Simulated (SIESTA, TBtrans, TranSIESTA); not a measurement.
# Transport through 3 Mo atoms in a Cu chain (relaxed at zero bias, lead layers held), part 3 of 5

Wanted: T(E) and the current-voltage curve of 3 Mo atoms in a Cu chain (relaxed at zero bias, lead layers held). The current runs along the third cell vector; the first and last atoms are layers of the leads.

SIESTA 5.4.2, TranSIESTA 5.4.2 and TBtrans 5.4.2; PBEsol, numerical atomic orbitals (DZP), PseudoDojo norm-conserving files converted to PSML; Green functions with half-infinite leads (the session's first sound run).

So far, transmission at the Fermi level: step 5 (T(E) at 0 V, case first run) 0.998. Also open channels of the lead: step 5 1.000.

In doubt: a PseudoDojo file used here is known to give poor structures and forces, which bears on pressures, cells, forces and phonons.

### Step 6. The open system under bias, bias -0.3 V

This step: PBEsol, numerical atomic orbitals (DZP), PseudoDojo norm-conserving files converted to PSML; open system by non-equilibrium Green functions (TranSIESTA 5.4.2).

The lower lead's level is set to -0.15 eV and the upper one's to +0.15 eV. The run starts from the density of the voltage before, since a large jump in bias often fails to converge.

DEV.fdf

```
SystemLabel DEV
NumberOfAtoms 15
NumberOfSpecies 2
%block ChemicalSpeciesLabel
  1 29 Cu
  2 42 Mo
%endblock ChemicalSpeciesLabel
LatticeConstant 1.0 Ang
%block LatticeVectors
  9.000000 0.000000 0.000000
  0.000000 9.000000 0.000000
  0.000000 0.000000 34.303200
%endblock LatticeVectors
AtomicCoordinatesFormat Ang
%block AtomicCoordinatesAndAtomicSpecies
  4.500000 4.500000 1.150000 1
  4.500000 4.500000 3.450000 1
  4.500000 4.500000 5.750000 1
  4.500000 4.500000 8.050000 1
  4.500000 4.500000 10.290889 1
  4.500000 4.500000 12.561663 1
  4.500000 4.500000 14.984759 2
  4.500000 4.500000 17.151583 2
  4.500000 4.500000 19.318438 2
  4.500000 4.500000 21.741543 1
  4.500000 4.500000 24.012311 1
  4.500000 4.500000 26.253200 1
  4.500000 4.500000 28.553200 1
  4.500000 4.500000 30.853200 1
  4.500000 4.500000 33.153200 1
%endblock AtomicCoordinatesAndAtomicSpecies
XC.Functional GGA
XC.Authors PBEsol
PAO.BasisSize DZP
PAO.EnergyShift 0.01 Ry
PAO.SplitNorm 0.15
Mesh.Cutoff 300 Ry
ElectronicTemperature 300 K
Spin non-polarized
MaxSCFIterations 120
SCF.MustConverge true
SCF.DM.Tolerance 0.002
SCF.H.Tolerance 0.03 eV
TS.SCF.DM.Tolerance 0.0001
TS.SCF.H.Tolerance 3.675e-04 Ry
SCF.Mixer.Method Pulay
SCF.Mixer.Weight 0.1
SCF.Mixer.History 4
WriteMullikenPop 1
%block kgrid.MonkhorstPack
  1 0 0 0.0
  0 1 0 0.0
  0 0 5 0.0
%endblock kgrid.MonkhorstPack
%block TS.Elecs
  Left
  Right
%endblock TS.Elecs
%block TS.Elec.Left
  HS ELEC.TSHS
  DM-init bulk
  chemical-potential Left
  semi-inf-direction -A3
  electrode-position 1
  bulk true
  Eta 0.0001 eV
  Out-of-core true
  tbt.Out-of-core false
%endblock TS.Elec.Left
%block TS.Elec.Right
  HS ELEC.TSHS
  DM-init bulk
  chemical-potential Right
  semi-inf-direction +A3
  electrode-position end -1
  bulk true
  Eta 0.0001 eV
  Out-of-core true
  tbt.Out-of-core false
%endblock TS.Elec.Right
%block TS.ChemPots
  Left
  Right
%endblock TS.ChemPots
%block TS.ChemPot.Left
  mu V/2
  contour.eq
    begin
      C-Left
      T-Left
    end
%endblock TS.ChemPot.Left
%block TS.Contour.C-Left
  part circle
  from -130.0 eV + V/2 to -10 kT + V/2
  points 40
  method g-legendre
%endblock TS.Contour.C-Left
%block TS.Contour.T-Left
  part tail
  from prev to inf
  points 10
  method g-fermi
%endblock TS.Contour.T-Left
%block TS.ChemPot.Right
  mu -V/2
  contour.eq
    begin
      C-Right
      T-Right
    end
%endblock TS.ChemPot.Right
%block TS.Contour.C-Right
  part circle
  from -130.0 eV - V/2 to -10 kT - V/2
  points 40
  method g-legendre
%endblock TS.Contour.C-Right
%block TS.Contour.T-Right
  part tail
  from prev to inf
  points 10
  method g-fermi
%endblock TS.Contour.T-Right
TS.Elecs.Neglect.Principal true
TS.Contours.Eq.Pole 2.5 eV
%block TS.Contours.nEq
  neq
%endblock TS.Contours.nEq
%block TS.Contour.nEq.neq
  part line
  from -|V|/2 - 5 kT to |V|/2 + 5 kT
  delta 0.02 eV
  method mid-rule
%endblock TS.Contour.nEq.neq
SaveElectrostaticPotential true
DM.UseSaveDM true
SolutionMethod transiesta
TS.Voltage -0.3 eV
TS.SCF.dQ.Converge false
TS.Contours.nEq.Eta 0.005 eV
```

Started as:

```console
$ OMP_NUM_THREADS=1 mpirun -n 4 siesta DEV.fdf > main.scf-0.3.out
```

The program printed:

```text
[set-up: chosen lines alone; mixer, timer, moment and ruler lines and repeats of a warning are left out throughout]
                           *  WELCOME TO SIESTA  *
reinit: Reading from file DEV.fdf
reinit: System Label: DEV
Semicore shell(s) with  8 electrons included in the valence for Cu
Semicore shell(s) with  8 electrons included in the valence for Mo
# WARNING: This information might be incomplete!
siesta: System type = chain
initatomlists: Number of atoms, orbitals, and projectors:     15   285   270
redata: Spin configuration                          = none
redata: Mesh Cutoff                                 =   300.0000 Ry
redata: Max. number of SCF Iter                     =      120
Total number of electrons:   270.000000
siesta: k-grid: Number of k-points = 3
ts: Voltage                                         =   -0.3000 Volts
ts: Electronic temperature                          =  300.000000 K
ts: Solution method                                 =    BTD
ts:           >> Electrodes <<
ts: >> Left
ts:   Semi-infinite direction for electrode         = negative wrt. E3
ts:   Chemical shift                                =   -0.150000 eV
ts:   Electronic temperature                        =  300.000000 K
ts:   Bulk H, S in electrode region                 =    T
ts: >> Right
ts:   Semi-infinite direction for electrode         = positive wrt. E3
ts:   Chemical shift                                =    0.150000 eV
ts:   Electronic temperature                        =  300.000000 K
ts:   Bulk H, S in electrode region                 =    T
ts:            >> Residual contour <<
ts:    Number of poles                              =   16
ts:    Number of poles                              =   16
ts:          >> Equilibrium contour <<
ts:         >> non-Equilibrium contour <<
 Left principal cell is perfect!
 Right principal cell is perfect!
Attempting to read DM, EDM from TSDE file... Succeeded...
                     *  WELCOME TO TRANSIESTA  *
InitMesh: MESH = 96 x 96 x 360 = 3317760
InitMesh: Mesh cutoff (required, used) =   300.000   304.395 Ry
[...]
transiesta: Charge distribution, target =    270.00000
Total charge                  [Q]  :    270.04090
Device                        [D]  :    117.59373
Left                          [E1] :    75.54607
Left                 / device [C1] :     0.45055
Right                         [E2] :    75.54607
Right                / device [C2] :     0.45055
Other                         [O]  :      0.45393
Excess charge                [dQ]  :  4.09012E-02
ts-q:         D        E1        C1        E2        C2         dQ
ts-q:   121.846    75.546     0.445    75.546     0.448  0.428E+01
[...]
iscf     Eharris(eV)        E_KS(eV)     FreeEng(eV)     dDmax    Ef(eV) dHmax(eV)
ts-scf:    1   -79042.676261   -79205.435247   -79205.435247  0.801920 -4.187177 50.180166
ts-q:    61.427    75.546    -2.285    75.546    -0.643 -0.600E+02
ts-scf:    2   -48331.707727   -72081.043890   -72081.043890  2.001571 -4.187177481.222657
ts-q:   107.852    75.546     0.490    75.546     0.489 -0.962E+01
ts-scf:    3   -81693.906845   -78826.072792   -78826.072792  2.002181 -4.187177119.351273
ts-q:   112.985    75.546     0.458    75.546     0.448 -0.456E+01
ts-scf:    4   -79388.351318   -79142.957864   -79142.957864  1.308001 -4.187177 58.958147
ts-q:   116.345    75.546     0.452    75.546     0.447 -0.121E+01
ts-scf:    5   -79303.547920   -79236.222237   -79236.222237  0.531418 -4.187177 19.977680
ts-q:   116.749    75.546     0.458    75.546     0.442 -0.804E+00
ts-scf:    6   -79248.085992   -79243.447563   -79243.447563  0.208876 -4.187177 15.885712
ts-q:   120.277    75.546     0.439    75.546     0.445  0.271E+01
ts-scf:    7   -79126.523525   -79229.189088   -79229.189088  0.969994 -4.187177 37.058602
ts-q:   116.694    75.546     0.450    75.546     0.442 -0.867E+00
ts-scf:    8   -79187.827614   -79243.800409   -79243.800409  0.939019 -4.187177 13.065813
ts-q:   116.828    75.546     0.449    75.546     0.445 -0.732E+00
ts-scf:    9   -79249.141545   -79246.630308   -79246.630308  0.073178 -4.187177  9.356756
ts-q:   116.805    75.546     0.451    75.546     0.444 -0.754E+00
ts-scf:   10   -79245.553693   -79246.141104   -79246.141104  0.021129 -4.187177 10.356696
ts-q:   116.895    75.546     0.450    75.546     0.444 -0.664E+00
ts-scf:   11   -79248.098628   -79247.048694   -79247.048694  0.031390 -4.187177  8.619907
ts-q:   122.372    75.546     0.458    75.546     0.458  0.483E+01
[... further lines left out ...]
ts-q:   117.580    75.546     0.453    75.546     0.445  0.243E-01
ts-scf:   17   -79251.190594   -79251.669019   -79251.669019  0.027558 -4.187177  0.246246
ts-q:   117.605    75.546     0.453    75.546     0.445  0.495E-01
ts-scf:   18   -79251.867367   -79251.767728   -79251.767728  0.007144 -4.187177  0.104422
ts-q:   117.620    75.546     0.453    75.546     0.445  0.651E-01
ts-scf:   19   -79251.886651   -79251.827035   -79251.827035  0.004253 -4.187177  0.282177
ts-q:   117.620    75.546     0.453    75.546     0.445  0.654E-01
ts-scf:   20   -79251.828607   -79251.827801   -79251.827801  0.000274 -4.187177  0.280147
ts-q:   117.611    75.546     0.454    75.546     0.445  0.562E-01
ts-scf:   21   -79251.750452   -79251.789803   -79251.789803  0.001984 -4.187177  0.165413
ts-q:   117.599    75.546     0.454    75.546     0.445  0.441E-01
ts-scf:   22   -79251.684106   -79251.738192   -79251.738192  0.002624 -4.187177  0.031228
ts-q:   117.600    75.546     0.454    75.546     0.445  0.449E-01
ts-scf:   23   -79251.743165   -79251.740605   -79251.740605  0.000894 -4.187177  0.016264
ts-q:   117.598    75.546     0.454    75.546     0.445  0.429E-01
ts-scf:   24   -79251.724523   -79251.732719   -79251.732719  0.000399 -4.187177  0.008840
ts-q:   117.599    75.546     0.454    75.546     0.445  0.441E-01
ts-scf:   25   -79251.743300   -79251.737923   -79251.737923  0.000309 -4.187177  0.008742
ts-q:   117.599    75.546     0.454    75.546     0.445  0.440E-01
ts-scf:   26   -79251.737860   -79251.737899   -79251.737899  0.000118 -4.187177  0.008355
ts-q:   117.598    75.546     0.454    75.546     0.445  0.431E-01
ts-scf:   27   -79251.731249   -79251.734649   -79251.734649  0.000197 -4.187177  0.003732
ts-q:   117.598    75.546     0.454    75.546     0.445  0.432E-01
ts-scf:   28   -79251.737076   -79251.735850   -79251.735850  0.000067 -4.187177  0.001249
SCF Convergence by DM+H criterion
max |DM_out - DM_in|         :     0.0000670748
max |H_out - H_in|      (eV) :     0.0012493072
     Q(TS) - Q(dev)          :     0.0432496414
SCF cycle converged after 28 iterations
[...]
siesta: E_KS(eV) =           -67524.9335
[...]
Max    1.877787    constrained
[...]
Max    1.877787    constrained
[...]
transiesta: Charge distribution, target =    270.00000
Total charge                  [Q]  :    270.04325
Device                        [D]  :    117.59830
Left                          [E1] :    75.54607
Left                 / device [C1] :     0.45357
Right                         [E2] :    75.54607
Right                / device [C2] :     0.44531
Other                         [O]  :      0.45393
Excess charge                [dQ]  :  4.32496E-02
[...]
siesta: Final energy (eV):
siesta:  Band Struct. =   -9783.971304
siesta:       Kinetic =   30403.165888
siesta:       Hartree =   57023.543989
siesta:         Edftu =       0.000000
siesta:       Eso     =       0.000000
siesta:    Ext. field =       0.000000
siesta:         Exch. =   -7903.238819
siesta:         Corr. =    -469.436993
siesta:     Bulk bias =       0.000000
siesta:   Exch.-corr. =   -8372.675812
siesta:  Ion-electron = -145543.844493
siesta:       Ion-ion =   -1035.123063
siesta:       Ekinion =       0.000000
siesta: D3 dispersion =       0.000000
siesta:         Total =  -67524.933491
ts:         E-dN  =      12.321101
ts:     Band Stru =   -4074.717205
ts:       Kinetic =   11356.728917
ts:      Ion-elec = -138224.209881
ts:         Total =  -79251.735850
siesta:         Fermi =      -4.187177
siesta: Atomic forces (eV/Ang):
siesta:      1   -0.000000   -0.000000    0.097819
siesta:      2   -0.000000   -0.000000   -0.015550
siesta:      3   -0.000000   -0.000000    0.180481
siesta:      4   -0.000000   -0.000000    0.863628
siesta:      5   -0.000000   -0.000000   -1.428200
siesta:      6    0.000000    0.000000   -0.052862
siesta:      7   -0.000000    0.000000    0.163570
siesta:      8    0.000000    0.000000   -0.026663
siesta:      9   -0.000000   -0.000000   -0.116191
siesta:     10    0.000000   -0.000000    0.064144
siesta:     11   -0.000000   -0.000000    1.877787
siesta:     12   -0.000000   -0.000000   -1.278598
siesta:     13   -0.000000   -0.000000   -0.333360
siesta:     14   -0.000000   -0.000000    0.004339
siesta:     15   -0.000000   -0.000000    0.106826
siesta: ----------------------------------------
siesta:    Tot    0.000000    0.000000    0.107171
[...]
WARNING: BASIS_ENTHALPY and BASIS_HARRIS_ENTHALPY files are deprecated. They will be removed in future releases.
[...]
Mulliken Atomic Populations:
Atom #   charge [q] valence [e]  Species
     1    -0.000000   19.000000  Cu
     2     0.000000   19.000000  Cu
     3    -0.003072   19.003072  Cu
     4     0.003255   18.996745  Cu
     5    -0.034015   19.034015  Cu
     6     0.182341   18.817659  Cu
     7    -0.035855   14.035855  Mo
     8    -0.270787   14.270787  Mo
     9    -0.034687   14.034687  Mo
    10     0.179786   18.820214  Cu
    11    -0.034525   19.034525  Cu
    12     0.008395   18.991605  Cu
    13    -0.004086   19.004086  Cu
    14    -0.000000   19.000000  Cu
    15     0.000000   19.000000  Cu
--------------------
 Total    -0.043250
[...]
dhscf: Vacuum level (max, mean) =    0.255959    0.044083 eV
[...]
Job completed
Job completed
```

It took 28 s on 4 MPI ranks of Arm Neoverse V1, shared host; peak memory 1.1 GiB.

Numbers from this step:

```yaml
excess_charge_of_the_open_region: 0.0432 e
```

The potential energy less that at 0 V, bias -0.3 V oscillates, so the rows of the table below give means over windows of 2.19 Å about each position, cut where the curve ends. Its maxima inside the range that stand out by 2 % of the span (Å: eV): 6.5: -0.107, 12.8: 0.0780, 15.1: 0.156, 17.2: 0.143, 19.2: 0.154, 22.0: 0.0898. Its minima: 8.4: -0.119, 13.5: 0.0583, 16.2: 0.106, 18.1: 0.110, 20.9: 0.0623, 23.0: 0.0558.

Electrostatic, mean over the points within 1.5 Å of the atoms' projections. Potential energy less that at 0 V, bias -0.3 V against z; means over each step:

```
z (Å)  potential energy less that at 0 V, bias -0.3 V (eV)
 1.09                                               -0.142
 3.29                                               -0.125
 5.48                                               -0.111
 7.67                                               -0.112
 9.86                                              -0.0314
12.05                                               0.0494
14.24                                                0.105
16.43                                                0.127
18.62                                                0.133
20.81                                               0.0849
23.00                                               0.0690
25.19                                               0.0969
27.38                                                0.106
29.57                                                0.118
31.76                                                0.132
33.95                                                0.145
```

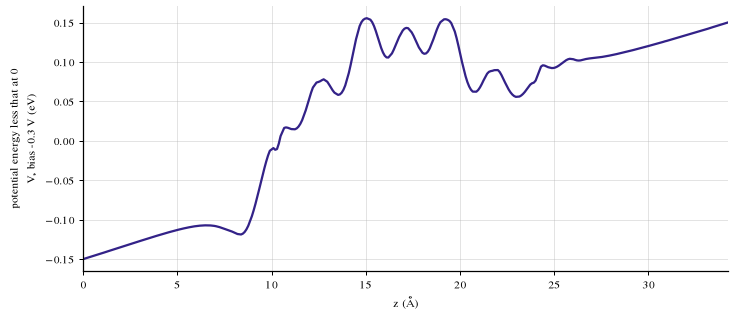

Potential energy less that at 0 V, bias -0.3 V against z.

The open region is not held to a fixed charge; it ends 0.043 electron over neutrality, which can shift levels. Over a third of the bias falls in the electrode layers or within 2 Å of them; a longer scattering region was not tried.

### Step 7. Transmission and current under bias, bias -0.3 V

This step: PBEsol, numerical atomic orbitals (DZP), PseudoDojo norm-conserving files converted to PSML; open system by non-equilibrium Green functions (TBtrans 5.4.2).

The transmission is formed anew from the Hamiltonian under bias, and the current is its integral weighted by the difference of the leads' Fermi functions.

TBT.fdf

```
TS.Voltage -0.3 eV
%block TBT.k
  1 0 0 0.0
  0 1 0 0.0
  0 0 1 0.0
%endblock TBT.k
%block TBT.Contour.line
  from -2.0125 eV to 2.0125 eV
  delta 0.025 eV
  method mid-rule
%endblock TBT.Contour.line
TBT.T.Bulk true
TBT.DOS.Gf true
TBT.T.Eig 3
TBT.Elecs.Eta 0.0001 eV
TBT.DOS.A true
TBT.Current.Orb true
%include DEV.fdf
```

Started as:

```console
$ OMP_NUM_THREADS=1 mpirun -n 4 tbtrans TBT.fdf > main.tbt-0.3.out
```

The program printed:

```text
[set-up: chosen lines alone; mixer, timer, moment and ruler lines and repeats of a warning are left out throughout]
                           *  WELCOME TO TBtrans  *
reinit: Reading from file TBT.fdf
reinit: System Label: DEV
tbt: Number of transport k-points = 1
tbt: Electronic temperature (reference)             =  300.0000 K
tbt: Voltage                                        =   -0.3000 Volts
tbt:           >> Electrodes <<
tbt: >> Left
tbt:   Chemical shift                               =   -0.150000 eV
tbt:   Electronic temperature                       =  300.000000 K
tbt:   Electrode self-energy imaginary Eta          =  0.1000E-03 eV
tbt: >> Right
tbt:   Chemical shift                               =    0.150000 eV
tbt:   Electronic temperature                       =  300.000000 K
tbt:   Electrode self-energy imaginary Eta          =  0.1000E-03 eV
ts:              >> TBtrans contour <<
 Left principal cell is perfect!
 Right principal cell is perfect!
Region (7): [A]-device
  [ 5 -- 11 ]
  [ 1 -- 4 ]
  [ 5 -- 7 ]
  [ 12 -- 15 ]
  [ 9 -- 11 ]
Region (3): [TRI] device region
tbt: [memory] sum of electrode and sparse: 1.123 MB
tbt: Estimated file size of DEV.TBT.nc: 6.266 MB
[...]
Currents (ensure entire Fermi function window):
Left -> Right, V [V] / I [A]: -.300000     V / -.119398E-04 A
Left -> Right, V [V] / P [W]: -.300000     V / -.171548E-05 W
```

Wall time 2.7 s (4 MPI ranks); peak memory 0.19 GiB.

Numbers from this step:

* transmission at the Fermi level: 1.000
* current: -2.39e-5 A, both spins

One spin; bias -0.3 V. The transmission by energy, zero at the mean Fermi level:

```
energy (eV)  transmission
     -2.000         0.870
     -1.800         0.725
     -1.600         0.559
     -1.400         0.756
     -1.350          1.09
     -1.200         0.305
     -1.000         0.333
     -0.800          1.11
     -0.600          1.34
     -0.400          1.79
     -0.275          2.20
     -0.200          2.00
      0.000          1.00
      0.200         0.980
      0.400         1.000
      0.600         0.999
      0.800         1.000
      0.900         1.000
      1.000         0.999
      1.200         0.992
      1.400         0.973
      1.600         0.940
      1.800         0.887
      2.000         0.803
```

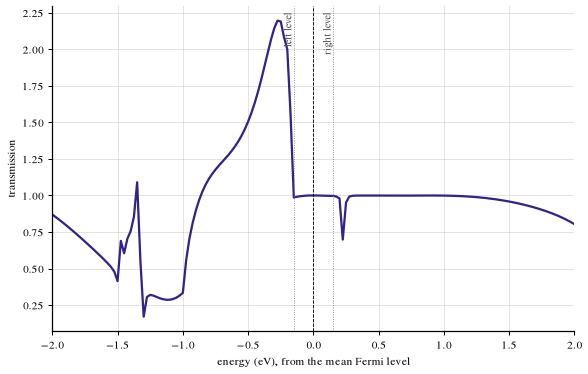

Transmission, plotted against energy.

The current is -23.9 μA for both spins, so I/V is 1.03 G0. TBtrans prints one spin, half of that. By hand: Landauer's sum over the window from -0.15 to 0.15 eV: T at five even points is 0.987, 0.997, 1.00, 0.999, 0.997, Simpson's rule gives a mean of 0.997, and I ≈ 77.48 µS × 0.997 × -0.3 V = -23.2 μA, with sharp Fermi edges.

(Continued in part 4 of 5.)

[Logs are printed without paths, hosts, clocks, repeated set-up lines and the standing remarks that a program may print on its own settings, such as how far it seeks lower states.]

[Hosts, paths, dates, database ids (printed as entryN), source tags and the programs' standing remarks are cut or masked in the printed files.]

[The hand estimate by Mott's formula is printed only where it lies within 25 % of the full integral.]
